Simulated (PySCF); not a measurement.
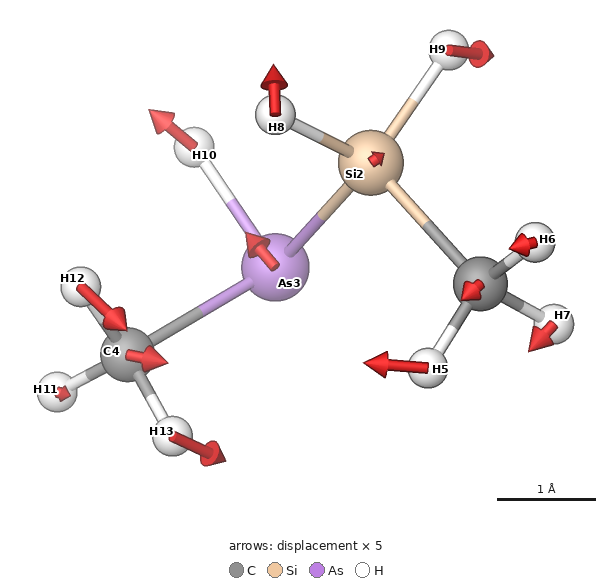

A relaxation of C2H9AsSi. The starting structure is drawn; red arrows show the displacements, magnified 5 times. The two geometries are superimposed by the best rigid fit.

The picture is a ball-and-stick view, seen at a tilt.

The start comes from GFN2-xTB. Its atoms were then displaced at random by about 0.01 Å.

These are results of PBE0-D3(BJ)/def2-SVP geometry optimisation, gas phase (PySCF), not measurements. 

Question: Atoms of which element are displaced furthest, and by how much?

Answer: Hydrogen: up to 0.17 Å, against 0.10 Å for arsenic.

Question: Describe the change and its energy.

Answer: Over 6 geometry steps the energy falls by 3.58 kcal/mol. The largest move after the best rigid fit is that of an H atom, 0.17 Å. By element the largest moves are H 0.17 Å, As 0.10 Å, C 0.09 Å, Si 0.04 Å. Among the contacts that change: C–H 1.047 → 1.099 Å, As–Si 2.325 → 2.369 Å, H–Si 1.455 → 1.497 Å, H–Si 1.474 → 1.500 Å. Among the angles between lasting bonds that change: As–Si–H 112.0° → 108.3°, As–C–H 111.9° → 108.7°, As–Si–H 113.7° → 111.0°. Cost: 72 s on 1 thread of Arm Neoverse N1 (shared host).
